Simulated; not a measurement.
# C3H8O2 (1,2-propanediol) at BHLYP/cc-pVDZ

What is the vertical ionisation energy of C3H8O2 (1,2-propanediol) at BHLYP/cc-pVDZ? 

The results are computed with an electronic-structure code.

49 further runs of the same task are left out: 49 set aside as unsound or not needed. Runs told in other sessions of the task aren't counted.

## (1) The molecule

C3H8O2: 13 atoms, total charge 0, spin state singlet. SMILES: `CC(O)CO`. The shape is that of a PBE0-D4/def2-TZVP optimisation. This is one conformer, not always the lowest.

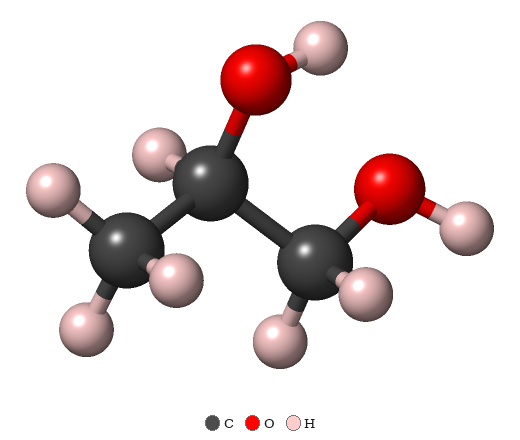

Viewed from a chosen angle; carbon dark grey, oxygen red, hydrogen pink.

## (2) The energy at BHLYP/cc-pVDZ

job.yaml

```yaml
crystal:
  periodic: [false, false, false]
  atoms:
    - symbol: C
      position_ang: [-1.436080, 0.479960, 0.609470]
    - symbol: C
      position_ang: [-0.120920, 0.522270, -0.129310]
    - symbol: O
      position_ang: [0.781700, 1.306260, 0.620850]
    - symbol: C
      position_ang: [0.453850, -0.861130, -0.342780]
    - symbol: O
      position_ang: [1.701200, -0.694950, -0.995320]
    - symbol: H
      position_ang: [-1.813330, 1.492590, 0.757890]
    - symbol: H
      position_ang: [-1.307260, 0.018410, 1.591510]
    - symbol: H
      position_ang: [-2.181870, -0.086910, 0.047700]
    - symbol: H
      position_ang: [-0.271620, 0.976190, -1.121730]
    - symbol: H
      position_ang: [1.649140, 1.172880, 0.222610]
    - symbol: H
      position_ang: [0.582560, -1.347000, 0.633390]
    - symbol: H
      position_ang: [-0.233470, -1.464090, -0.950720]
    - symbol: H
      position_ang: [2.196100, -1.514510, -0.943540]
basis:
  gaussian:
    orbitals: cc-pVDZ
hamiltonian:
  xc: {name: BHLYP}
accuracy: high
output: {orbitals: {seedname: orbitals}}
```

Run with:

```bash
$ dft run job.yaml --threads 1 --pin off --max-ram 3480MiB --events-out events.jsonl --progress --plain --runs-dir runs
```

The log of the run:

```text
Warning: RAYON_NUM_THREADS=1 ignored (pool sized by the plan → 1); use --threads N
Functional definition: BHLYP
  name "BHLYP"
  parameter a = 0.5
  exchange = (1 - a)*b88_x + a*exact_x
  correlation = lyp_c
2691 factors; integrals over basis functions are off by at most 3.6e-9 eV
mean field evaluation 1: about -7325.6323 eV, gradient 5.1e1 eV
mean field evaluation 2: about -7326.8043 eV, gradient 4.7e1 eV
mean field evaluation 4: about -7330.8917 eV, gradient 1.9e0 eV
mean field evaluation 8: about -7331.5712 eV, gradient 9.4e-2 eV
mean field evaluation 16: about -7331.5713 eV, gradient 1.0e-4 eV
mean field -7331.57132434 eV, -269.4302766520 hartree, gradient 4.3e-8 eV, S^2 0.000000; 0 other end points of the search recorded, 0 dependent functions left out
reference -7331.57135390 eV, -269.4302777384 hartree; 21, 21 occupied and 89, 89 virtual orbitals, 2691 factors
Total energy: -7331.57135390 eV, -269.4302777384 hartree
```

Run time: 12 s. Hardware: 1 thread of Arm Neoverse V2, shared host; peak memory 0.44 GiB.

## (3) The doublet cation, same level

run.yaml

```yaml
crystal:
  periodic: [false, false, false]
  atoms:
    - {symbol: C, position_ang: [-1.436080, 0.479960, 0.609470]}
    - {symbol: C, position_ang: [-0.120920, 0.522270, -0.129310]}
    - {symbol: O, position_ang: [0.781700, 1.306260, 0.620850]}
    - {symbol: C, position_ang: [0.453850, -0.861130, -0.342780]}
    - {symbol: O, position_ang: [1.701200, -0.694950, -0.995320]}
    - {symbol: H, position_ang: [-1.813330, 1.492590, 0.757890]}
    - {symbol: H, position_ang: [-1.307260, 0.018410, 1.591510]}
    - {symbol: H, position_ang: [-2.181870, -0.086910, 0.047700]}
    - {symbol: H, position_ang: [-0.271620, 0.976190, -1.121730]}
    - {symbol: H, position_ang: [1.649140, 1.172880, 0.222610]}
    - {symbol: H, position_ang: [0.582560, -1.347000, 0.633390]}
    - {symbol: H, position_ang: [-0.233470, -1.464090, -0.950720]}
    - {symbol: H, position_ang: [2.196100, -1.514510, -0.943540]}
basis:
  gaussian:
    orbitals: cc-pVDZ
total_charge: 1
magnetization:
  spin_polarized: true
  initial_magnetization: 1
hamiltonian:
  xc: {name: BHLYP}
accuracy: high
output: {orbitals: {seedname: orbitals}}
```

Run with:

```bash
$ dft run run.yaml --threads 1 --pin off --max-ram 3480MiB --events-out events.jsonl --progress --plain --runs-dir runs
```

The log of the run:

```text
Warning: RAYON_NUM_THREADS=1 ignored (pool sized by the plan → 1); use --threads N
Functional definition: BHLYP
  name "BHLYP"
  parameter a = 0.5
  exchange = (1 - a)*b88_x + a*exact_x
  correlation = lyp_c
2689 factors; integrals over basis functions are off by at most 3.6e-9 eV
mean field evaluation 1: about -7312.3874 eV, gradient 4.6e1 eV
mean field evaluation 2: about -7312.9209 eV, gradient 4.7e1 eV
mean field evaluation 4: about -7321.1157 eV, gradient 5.5e0 eV
mean field evaluation 8: about -7321.4821 eV, gradient 5.3e-1 eV
mean field evaluation 16: about -7321.5996 eV, gradient 2.6e-2 eV
mean field evaluation 32: about -7321.5996 eV, gradient 6.6e-6 eV
mean field -7321.59961597 eV, -269.0638231283 hartree, gradient 8.3e-8 eV, S^2 0.757195; 2 other end points of the search recorded, 0 dependent functions left out
reference -7321.59964227 eV, -269.0638240950 hartree; 21, 20 occupied and 89, 90 virtual orbitals, 2689 factors
Total energy: -7321.59964227 eV, -269.0638240950 hartree
```

It took 25 s on 1 thread of Arm Neoverse V2, shared host; peak memory 0.58 GiB.

## (4) Outcome

At BHLYP/cc-pVDZ:

| quantity | value |
| --- | --- |
| singlet C3H8O2: total energy | -269.43028 Eh |
| singlet C3H8O2: HOMO energy | -8.94 eV |
| singlet C3H8O2: LUMO energy | 2.40 eV |
| singlet C3H8O2: HOMO–LUMO gap | 11.35 eV |
| doublet cation: total energy | -269.06382 Eh |
| doublet cation: HOMO energy (highest over α and β) | -15.15 eV |
| doublet cation: LUMO energy (lowest over α and β) | -11.02 eV |
| doublet cation: ⟨S²⟩ | 0.757 |
| vertical ionisation energy (to the doublet cation) | 9.972 eV |

What this shows: Removing an electron at fixed nuclei costs 9.97 eV (230 kcal/mol). The negative HOMO energy of the first species, 8.94 eV, lies 1.03 eV below that difference.
